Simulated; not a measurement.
# Run report: Mo2N, geometry relaxation (part 1 of 2)

Mo2N (slab, 6 atoms in the cell), computed with DFT PBE+D3(BJ), scalar-relativistic, plane waves, PAW, PAW set soft_1, no spin polarisation.

The input holds or restrains some coordinates. Forces given for the steps count only the free coordinates. Figures and captions count atoms from 1; the log counts them from 0 in places.

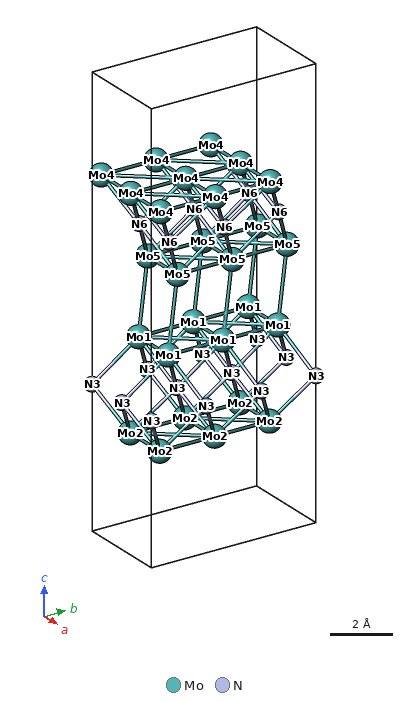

**Figure 1.** The input geometry (ball-and-stick view of the 2 × 3 repeat of the cell, with the vacuum cut short, seen slightly off an axis; atoms are numbered from 1 in the order of the input). An atom can appear more than once, as a periodic image. Near neighbours in the periodic cell (some may lie outside the picture): Mo has 7 Mo at 2.64 to 2.77 Å and 3 N at 2.16 Å; Mo has 6 Mo at 2.77 Å and 3 N at 2.11 Å; N has 6 Mo at 2.11 to 2.16 Å.

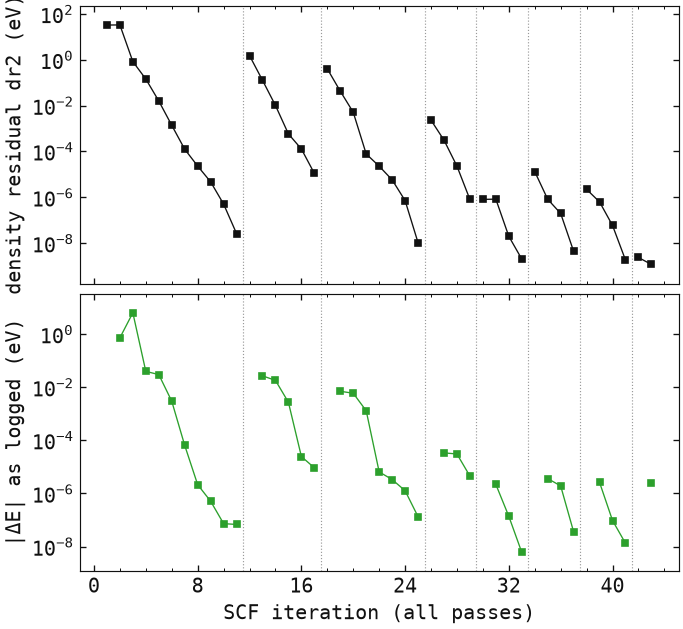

**Figure 2.** Convergence of the self-consistent field: density residual dr2 and size of the energy change against the SCF iteration. The dotted lines part the SCF passes of the relaxation: geometry steps, rejected trials and re-solves on a re-selected basis. The 8 passes take 2 to 11 iterations each, 43 in all.

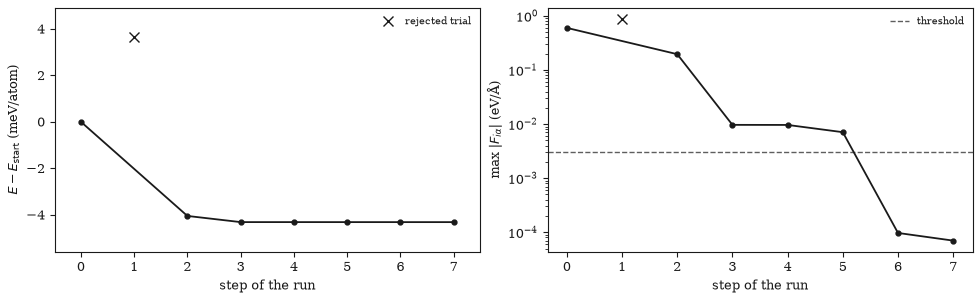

**Figure 3.** Progress of the restrained relaxation, step by step (the first geometry is step 0 here and step 1 in the log).

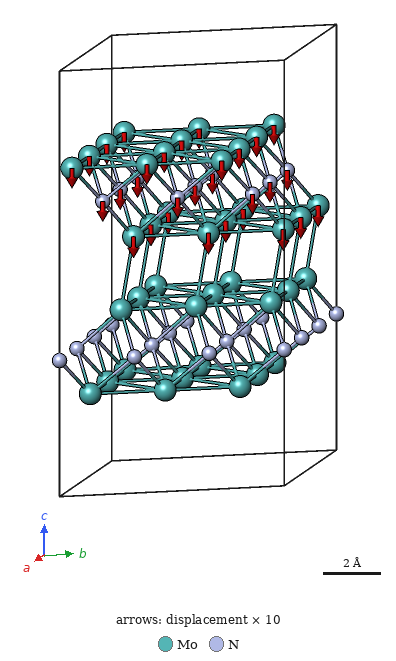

**Figure 4.** The starting structure with the displacements as red arrows, magnified 10 times (ball-and-stick view of the 3 × 3 repeat of the cell, with the vacuum cut short, seen slightly off an axis). The atom that moves furthest is Mo5 (0.078 Å). By element the largest moves are Mo 0.078 Å, N 0.074 Å. The cell stays as it was. Among the contacts that change: Mo1–Mo5 2.638 → 2.556 Å. The energy falls by 4.3 meV per atom in 7 geometry steps. Largest force component: 0.6 eV/Å at the start, under 0.0001 eV/Å at the end. The line search rejected the trial step at point 1 (counted from 0) and went back. (Atoms are counted from 1 in the order of the input.)

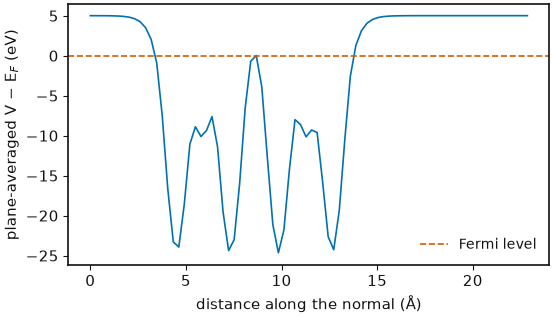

**Figure 5.** Plane average of the electrostatic potential energy of an electron across the cell, from the Fermi level. The vacuum level lies 5.02 eV above the Fermi level.

These pictures come from the run below.

## Input file
```yaml
crystal:
  lattice:
    - [2.7716718394, 0.0, 0.0]
    - [-1.3858359197, 2.4003382239, 0.0]
    - [0.0, 0.0, 23.141746804]
  atoms:
    - { symbol: Mo, position: [0.3333333333, 0.6666666667, 0.3163519854] }
    - { symbol: Mo, position: [0.6666666667, 0.3333333333, 0.1944537739] }
    - { symbol: "N", position: [0.0, 0.0, 0.2538292746] }
    - { symbol: Mo, position: [0.0, 1.1666666667, 0.550458645] }
    - { symbol: Mo, position: [0.3333333333, 0.8333333333, 0.4285618744] }
    - { symbol: "N", position: [-0.3333333333, 0.5, 0.4910840964] }
basis:
  ecutwfc: 420
kpoints:
  mp_grid: { grid: [12, 12, 1] }
hamiltonian:
  xc: pbe
  pseudopotentials: { kind: paw, paw: { folder: soft_1 } }
  dispersion: d3bj
scf:
  occupations: { method: gaussian, width: 0.1 }
output:
  forces: true
  eigenvalues: true
relax:
  adjacent_minimum: "off"
  f_tol: 0.003
  max_steps: 20
  constraints: [{ site: 1 }, { sites: [0, 2, 3, 4, 5], fix: xy }]
efield:
  axis: 3
  dipole_correction: true
  ramp_width: 0.04
```

Launch command:
```bash
dft run input.yaml --threads 1 --pin off --max-ram 3072MiB --backend cpu --events-out ev --progress --plain --runs-dir out
```

## Log
```
Engine: dft, aarch64-unknown-linux-gnu
Pseudopotentials: kind: paw
Pseudopotential: Mo, paw, valence charge 14, recommended cutoff 420 eV (normal), [file]
Pseudopotential: N, paw, valence charge 5, recommended cutoff 420 eV (normal), [file]
Functional definition: PBE
  parameter kappa = 0.804
  parameter beta = 0.06672455060314922
  exchange = pbe_x(kappa = kappa, mu = beta*pi^2/3)
  correlation = pbe_c(beta = beta)
Crystal: 6 atoms, lattice volume = 153.961 Å³
Basis set: ecut = 420 eV, 3017 PW (Γ), exchange–correlation on 40×40×320 points (8 copies of the dense FFT grid, shifted against one another)
Bands: 40, of which v1, the nominal top of the filled ones, is band 33 counted from 1 (32 counted from 0)
Symmetry: 1 space group operations
k-points: 74 of 144 (time reversal used)
Non-local potential: Mo, projectors of the file, l = 0: 3, l = 1: 2, l = 2: 2, l = 3: 1
Non-local potential: N, projectors of the file, l = 0: 2, l = 1: 2, l = 2: 1
PAW form: soft (Blöchl's): semilocal exchange-correlation on the pseudo side does not see the compensation charge
PAW one-centre angular grid: Mo, 590 points (default); XC on 64 Gauss nodes
PAW one-centre angular grid: N, 110 points (default); XC on 64 Gauss nodes
Initial density: superposition of atomic densities (neutral atoms: chi_scale 0, normalization atom)
Initial wavefunctions: pseudopotential atomic-orbital guess
Functional: x = pbe(κ = 0.804, μ = 0.2195149727645171), c = pbe(β = 0.06672455060314922)
SCF iter   1: F=—  HF=-20599.481282 eV  |F-HF|=—  |Δ(HF+E_count)|=         —  Δρ=1.22e-1  dr2=3.28e1  ethr=3.10e-3  p=-0.000 e·Å  D=-2.27e-7 V/Å  ΔV_dip=0.00 eV  dr2_dipole=1.21e-8  V_vac-E_F(+/−)=6.00/6.00 eV  ⟨swp⟩=8.1  Hψ=14956  notcnv=0
efield: sawtooth ramp at fractional position 0.8525 (placed from the atoms, in the widest stretch of the axis that holds none; the zero of the levels goes with the place), width 0.0400; the density the first Hamiltonian is built on has a dipole p = -0.000 e·Å; the dipole correction subtracts the counter field D = -2.27e-7 V/Å, which shifts the + side's vacuum level by +0.00 eV against the − side's; the planar-averaged density in the ramp window peaks in size at 7.4e-7 e/Å³
preconditioner: auto → LDOS  [metal: Δε(μ)=0.082 eV  Ē_g=8.021 eV  σ=0.100 eV  W_gap=0.43  n_scr=16 (ndim 8)  ℏωp=17.4 eV  f_vac=0.472  D(μ)=2.15/eV (n_scr^D=10)  β→1.0]
SCF iter   2: F=—  HF=-20598.756808 eV  |F-HF|=—  |Δ(HF+E_count)|=   7.24e-1  Δρ=1.33e-1  dr2=3.32e1  ethr=3.10e-3  p=0.001 e·Å  D=6.27e-4 V/Å  ΔV_dip=-0.01 eV  dr2_dipole=3.96e-3  V_vac-E_F(+/−)=5.44/5.46 eV  ⟨swp⟩=5.0  Hψ=8717  notcnv=0  defer=114
SCF iter   3: F=—  HF=-20592.420712 eV  |F-HF|=—  |Δ(HF+E_count)|=    6.34e0  Δρ=1.35e-2  dr2=8.35e-1  ethr=3.10e-3  p=-0.000 e·Å  D=-3.79e-4 V/Å  ΔV_dip=0.01 eV  dr2_dipole=4.40e-8  V_vac-E_F(+/−)=5.36/5.35 eV  ⟨swp⟩=3.8  Hψ=8198  notcnv=0  defer=83
SCF iter   4: F=—  HF=-20592.381271 eV  |F-HF|=—  |Δ(HF+E_count)|=   3.94e-2  Δρ=5.89e-3  dr2=1.45e-1  ethr=1.27e-3  p=0.000 e·Å  D=2.01e-4 V/Å  ΔV_dip=-0.00 eV  dr2_dipole=4.06e-7  V_vac-E_F(+/−)=5.07/5.08 eV  ⟨swp⟩=3.4  Hψ=5953  notcnv=0  defer=84
SCF iter   5: F=—  HF=-20592.351227 eV  |F-HF|=—  |Δ(HF+E_count)|=   3.00e-2  Δρ=2.63e-3  dr2=1.60e-2  ethr=2.20e-4  p=-0.000 e·Å  D=-1.08e-4 V/Å  ΔV_dip=0.00 eV  dr2_dipole=8.10e-7  V_vac-E_F(+/−)=5.07/5.07 eV  ⟨swp⟩=3.3  Hψ=6093  notcnv=0  defer=83
SCF iter   6: F=—  HF=-20592.348243 eV  |F-HF|=—  |Δ(HF+E_count)|=   2.98e-3  Δρ=6.78e-4  dr2=1.39e-3  ethr=2.42e-5  p=-0.000 e·Å  D=-7.37e-5 V/Å  ΔV_dip=0.00 eV  dr2_dipole=1.63e-7  V_vac-E_F(+/−)=5.06/5.06 eV  ⟨swp⟩=2.3  Hψ=4489  notcnv=0  defer=83
SCF iter   7: F=—  HF=-20592.348308 eV  |F-HF|=—  |Δ(HF+E_count)|=   6.48e-5  Δρ=2.19e-4  dr2=1.26e-4  ethr=2.10e-6  p=-0.000 e·Å  D=-1.46e-5 V/Å  ΔV_dip=0.00 eV  dr2_dipole=1.76e-8  V_vac-E_F(+/−)=5.04/5.04 eV  ⟨swp⟩=2.9  Hψ=5636  notcnv=0  defer=83
SCF iter   8: F=—  HF=-20592.348306 eV  |F-HF|=—  |Δ(HF+E_count)|=   2.14e-6  Δρ=6.74e-5  dr2=2.31e-5  ethr=1.91e-7  p=-0.000 e·Å  D=-1.58e-5 V/Å  ΔV_dip=0.00 eV  dr2_dipole=5.39e-9  V_vac-E_F(+/−)=5.03/5.03 eV  ⟨swp⟩=2.6  Hψ=4969  notcnv=0  defer=83
SCF iter   9: F=—  HF=-20592.348305 eV  |F-HF|=—  |Δ(HF+E_count)|=   5.09e-7  Δρ=3.08e-5  dr2=4.74e-6  ethr=3.51e-8  p=-0.000 e·Å  D=-3.30e-6 V/Å  ΔV_dip=0.00 eV  dr2_dipole=5.23e-9  V_vac-E_F(+/−)=5.03/5.03 eV  ⟨swp⟩=2.7  Hψ=4611  notcnv=0  defer=83
SCF iter  10: F=—  HF=-20592.348305 eV  |F-HF|=—  |Δ(HF+E_count)|=   7.30e-8  Δρ=9.09e-6  dr2=5.09e-7  ethr=7.18e-9  p=-0.000 e·Å  D=-3.46e-7 V/Å  ΔV_dip=0.00 eV  dr2_dipole=2.34e-10  V_vac-E_F(+/−)=5.02/5.02 eV  ⟨swp⟩=2.0  Hψ=4000  notcnv=0  defer=83
SCF iter  11: F=-20592.348305 eV  HF=-20592.348305 eV  |F-HF|=5.73e-9  |Δ(HF+E_count)|=   6.80e-8  Δρ=2.90e-6  dr2=2.63e-8  ethr=3.41e-10  p=0.000 e·Å  D=9.29e-7 V/Å  ΔV_dip=-0.00 eV  dr2_dipole=6.50e-11  V_vac-E_F(+/−)=5.02/5.02 eV  ⟨swp⟩=13.8  Hψ=15348  notcnv=0
SCF 1 converged in 11 iterations: F = -20592.348305 eV  dr2 = 2.63e-8
  greatest PAW one-centre occupation: 0.999 electrons in one spin orbital (limit 2), on the Mo atom at site 4 (counted from 0), in its partial waves of l = 0
relax step   1: F+E_penalty+E_count = -20592.34830549 eV  Δ(F+E_penalty+E_count) = +0.000e0 eV  max|allowed force component| = 6.014e-1 eV/Å  Δτ_max = 0.0000 Å  (11 SCF iters, dr2 threshold 2.25e-7 eV, accepted)
Initial density: handed on by an earlier stage of this run
Initial wavefunctions: those handed on with the density
iter 1 solved again at ethr=2.34e-3 eV; its pass at ethr=3.10e-3 eV (dr2=1.54e0 eV) is discarded
SCF iter   1: F=—  HF=-20592.374043 eV  |F-HF|=—  |Δ(HF+E_count)|=         —  Δρ=1.91e-2  dr2=1.52e0  ethr=2.34e-3  p=0.000 e·Å  D=2.68e-6 V/Å  ΔV_dip=-0.00 eV  dr2_dipole=4.21e-1  V_vac-E_F(+/−)=5.03/5.03 eV  ⟨swp⟩=1.0  Hψ=12615  notcnv=0  defer=57
efield: sawtooth ramp at fractional position 0.8525 (handed on by an earlier solve), width 0.0400; the density the first Hamiltonian is built on has a dipole p = 0.000 e·Å; the dipole correction subtracts the counter field D = 2.68e-6 V/Å, which shifts the + side's vacuum level by -0.00 eV against the − side's; the planar-averaged density in the ramp window peaks in size at 2.3e-6 e/Å³
preconditioner: auto → LDOS  [metal: Δε(μ)=0.012 eV  Ē_g=6.738 eV  σ=0.100 eV  W_gap=0.07  n_scr=16 (ndim 8)  ℏωp=17.4 eV  f_vac=0.485  D(μ)=3.85/eV (n_scr^D=14)  β→1.0]
SCF iter   2: F=—  HF=-20592.347261 eV  |F-HF|=—  |Δ(HF+E_count)|=   2.68e-2  Δρ=5.91e-3  dr2=1.28e-1  ethr=2.30e-3  p=0.001 e·Å  D=1.48e-3 V/Å  ΔV_dip=-0.03 eV  dr2_dipole=1.19e-2  V_vac-E_F(+/−)=5.01/5.05 eV  ⟨swp⟩=2.3  Hψ=4587  notcnv=0  defer=62
SCF iter   3: F=—  HF=-20592.329135 eV  |F-HF|=—  |Δ(HF+E_count)|=   1.81e-2  Δρ=2.05e-3  dr2=1.02e-2  ethr=1.93e-4  p=0.002 e·Å  D=2.24e-3 V/Å  ΔV_dip=-0.05 eV  dr2_dipole=3.55e-4  V_vac-E_F(+/−)=4.97/5.02 eV  ⟨swp⟩=3.2  Hψ=6328  notcnv=0  defer=77
SCF iter   4: F=—  HF=-20592.326429 eV  |F-HF|=—  |Δ(HF+E_count)|=   2.71e-3  Δρ=4.78e-4  dr2=5.84e-4  ethr=1.54e-5  p=0.001 e·Å  D=8.64e-4 V/Å  ΔV_dip=-0.02 eV  dr2_dipole=6.10e-5  V_vac-E_F(+/−)=5.00/5.02 eV  ⟨swp⟩=2.4  Hψ=5325  notcnv=0  defer=80
SCF iter   5: F=—  HF=-20592.326454 eV  |F-HF|=—  |Δ(HF+E_count)|=   2.46e-5  Δρ=1.69e-4  dr2=1.29e-4  ethr=8.84e-7  p=0.001 e·Å  D=5.99e-4 V/Å  ΔV_dip=-0.01 eV  dr2_dipole=4.28e-5  V_vac-E_F(+/−)=5.00/5.02 eV  ⟨swp⟩=3.1  Hψ=5717  notcnv=0  defer=79
SCF iter   6: F=-20592.326449 eV  HF=-20592.326463 eV  |F-HF|=1.32e-5  |Δ(HF+E_count)|=   9.20e-6  Δρ=4.21e-5  dr2=1.11e-5  ethr=3.43e-8  p=0.000 e·Å  D=3.48e-4 V/Å  ΔV_dip=-0.01 eV  dr2_dipole=7.39e-6  V_vac-E_F(+/−)=5.01/5.02 eV  ⟨swp⟩=10.6  Hψ=16393  notcnv=0
SCF 2 converged in 6 iterations: F = -20592.326449 eV  dr2 = 1.11e-5
relax step   2: F+E_penalty+E_count = -20592.32644946 eV  Δ(F+E_penalty+E_count) = +2.186e-2 eV  max|allowed force component| = 8.927e-1 eV/Å  Δτ_max = 0.1781 Å  (6 SCF iters, dr2 threshold 2.26e-5 eV, rejected (line search))
iter 1 solved again at ethr=5.14e-4 eV; its pass at ethr=3.10e-3 eV (dr2=3.40e-1 eV) is discarded
SCF iter   1: F=—  HF=-20592.386865 eV  |F-HF|=—  |Δ(HF+E_count)|=         —  Δρ=1.04e-2  dr2=4.02e-1  ethr=5.14e-4  p=0.000 e·Å  D=3.47e-4 V/Å  ΔV_dip=-0.01 eV  dr2_dipole=8.84e-2  V_vac-E_F(+/−)=5.00/5.00 eV  ⟨swp⟩=1.9  Hψ=10728  notcnv=0  defer=76
efield: sawtooth ramp at fractional position 0.8525 (handed on by an earlier solve), width 0.0400; the density the first Hamiltonian is built on has a dipole p = 0.000 e·Å; the dipole correction subtracts the counter field D = 3.47e-4 V/Å, which shifts the + side's vacuum level by -0.01 eV against the − side's; the planar-averaged density in the ramp window peaks in size at 4.6e-6 e/Å³
eigensolver tolerance schedule calibrated: the retry pair's looser diagonalisation under-reported the residual by θ = 0.15 (0.20/decade); ethr = c·dr2/N_el runs at the constant in force after the calibration composes with the one it found (an armed cap, an earlier calibration), c = 2.5e-2
preconditioner: auto → LDOS  [metal: Δε(μ)=0.046 eV  Ē_g=6.682 eV  σ=0.100 eV  W_gap=0.25  n_scr=16 (ndim 8)  ℏωp=17.4 eV  f_vac=0.481  D(μ)=3.83/eV (n_scr^D=14)  β→1.0]
SCF iter   2: F=—  HF=-20592.379837 eV  |F-HF|=—  |Δ(HF+E_count)|=   7.03e-3  Δρ=3.29e-3  dr2=4.28e-2  ethr=1.55e-4  p=0.000 e·Å  D=3.79e-4 V/Å  ΔV_dip=-0.01 eV  dr2_dipole=7.67e-4  V_vac-E_F(+/−)=5.00/5.01 eV  ⟨swp⟩=3.2  Hψ=6148  notcnv=0  defer=76
SCF iter   3: F=—  HF=-20592.373904 eV  |F-HF|=—  |Δ(HF+E_count)|=   5.93e-3  Δρ=1.34e-3  dr2=5.14e-3  ethr=1.65e-5  p=-0.001 e·Å  D=-9.30e-4 V/Å  ΔV_dip=0.02 eV  dr2_dipole=1.04e-5  V_vac-E_F(+/−)=5.04/5.01 eV  ⟨swp⟩=3.0  Hψ=6372  notcnv=0  defer=76
SCF iter   4: F=—  HF=-20592.372605 eV  |F-HF|=—  |Δ(HF+E_count)|=   1.30e-3  Δρ=2.08e-4  dr2=7.80e-5  ethr=1.98e-6  p=-0.000 e·Å  D=-2.15e-4 V/Å  ΔV_dip=0.00 eV  dr2_dipole=1.73e-6  V_vac-E_F(+/−)=5.02/5.02 eV  ⟨swp⟩=2.6  Hψ=5550  notcnv=0  defer=76
SCF iter   5: F=—  HF=-20592.372611 eV  |F-HF|=—  |Δ(HF+E_count)|=   6.48e-6  Δρ=7.94e-5  dr2=2.29e-5  ethr=3.01e-8  p=-0.000 e·Å  D=-9.74e-5 V/Å  ΔV_dip=0.00 eV  dr2_dipole=6.76e-6  V_vac-E_F(+/−)=5.02/5.02 eV  ⟨swp⟩=3.1  Hψ=6347  notcnv=0  defer=80
SCF iter   6: F=—  HF=-20592.372615 eV  |F-HF|=—  |Δ(HF+E_count)|=   3.34e-6  Δρ=3.98e-5  dr2=5.80e-6  ethr=8.82e-9  p=-0.000 e·Å  D=-1.19e-5 V/Å  ΔV_dip=0.00 eV  dr2_dipole=2.79e-6  V_vac-E_F(+/−)=5.02/5.02 eV  ⟨swp⟩=3.0  Hψ=5514  notcnv=0  defer=80
SCF iter   7: F=—  HF=-20592.372616 eV  |F-HF|=—  |Δ(HF+E_count)|=   1.27e-6  Δρ=1.06e-5  dr2=7.23e-7  ethr=2.24e-9  p=0.000 e·Å  D=6.83e-5 V/Å  ΔV_dip=-0.00 eV  dr2_dipole=3.63e-7  V_vac-E_F(+/−)=5.02/5.02 eV  ⟨swp⟩=3.0  Hψ=5895  notcnv=0  defer=80
SCF iter   8: F=-20592.372616 eV  HF=-20592.372616 eV  |F-HF|=5.55e-9  |Δ(HF+E_count)|=   1.33e-7  Δρ=2.48e-6  dr2=1.05e-8  ethr=3.86e-11  p=0.000 e·Å  D=1.04e-4 V/Å  ΔV_dip=-0.00 eV  dr2_dipole=4.59e-9  V_vac-E_F(+/−)=5.02/5.02 eV  ⟨swp⟩=12.7  Hψ=15358  notcnv=0
SCF 3 converged in 8 iterations: F = -20592.372616 eV  dr2 = 1.05e-8
relax step   3: F+E_penalty+E_count = -20592.37261617 eV  Δ(F+E_penalty+E_count) = -2.431e-2 eV  max|allowed force component| = 1.963e-1 eV/Å  Δτ_max = 0.0866 Å  (8 SCF iters, dr2 threshold 1.00e-7 eV, accepted)
```

Run time: a run of the PBE+D3(BJ) relaxation behind this (6 atoms in its input) took 10 min on one thread of Arm Neoverse N1, with a peak memory of 0.58 GiB. The host was shared, so the time is rough. The program was a development build.
